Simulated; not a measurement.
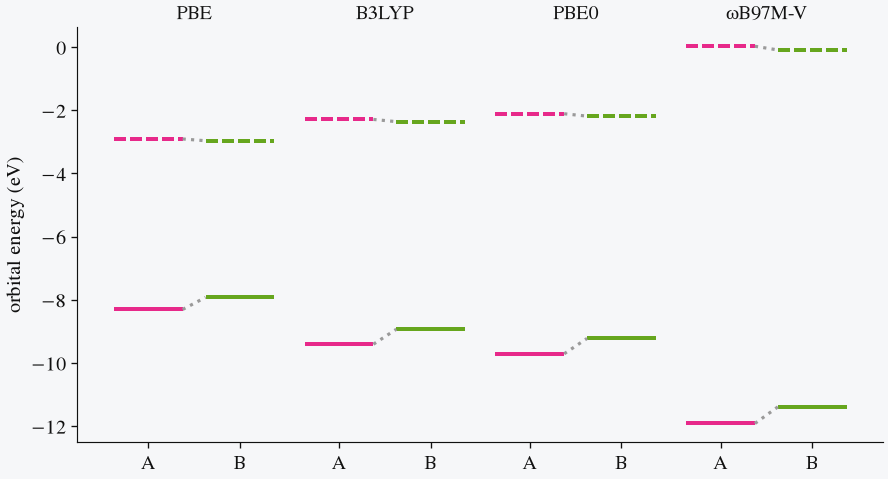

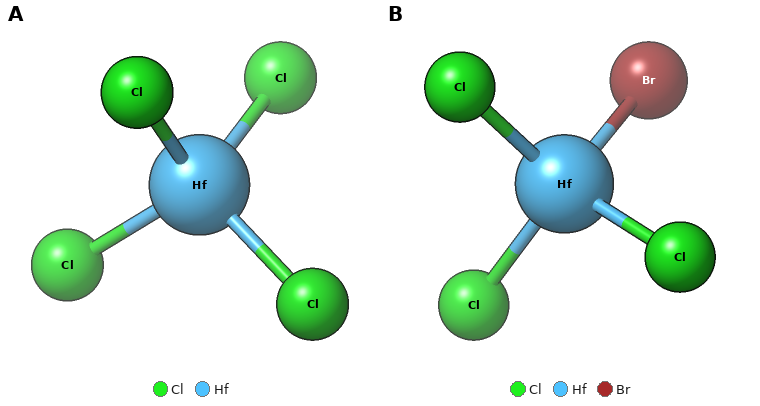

One change: A, HfCl₄ (SMILES [Cl][Hf]([Cl])([Cl])[Cl]), becomes B, HfBrCl₃ (SMILES [Cl][Hf]([Cl])([Cl])[Br]). Cl on Hf is replaced by Br. HOMO (solid) and LUMO (dashed) computed in def2-TZVPP at PBE0-D4/def2-TZVP geometries, both minima by their frequencies, gas phase. Empty levels above zero depend strongly on the basis.

What does the change do to HOMO and LUMO?

PBE: the HOMO rises by 0.38 eV, the LUMO falls by 0.06 eV, and the separation goes from 5.40 to 4.96 eV. B3LYP: the HOMO rises by 0.47 eV, the LUMO falls by 0.07 eV, and the separation goes from 7.12 to 6.57 eV. PBE0: the HOMO rises by 0.49 eV, the LUMO falls by 0.07 eV, and the separation goes from 7.60 to 7.04 eV. ωB97M-V: the HOMO rises by 0.53 eV, the LUMO falls by 0.12 eV, and the separation goes from 11.94 to 11.30 eV.

Do the functionals agree on the effect?

They agree on the direction for both levels; the HOMO shift lies between 0.38 and 0.53 eV and the LUMO shift between −0.12 and −0.06 eV, while the separations themselves differ by up to 6.5 eV between functionals.

Caveats: core potentials past krypton; spin-orbit coupling is left out, and with Hf it can shift these values.
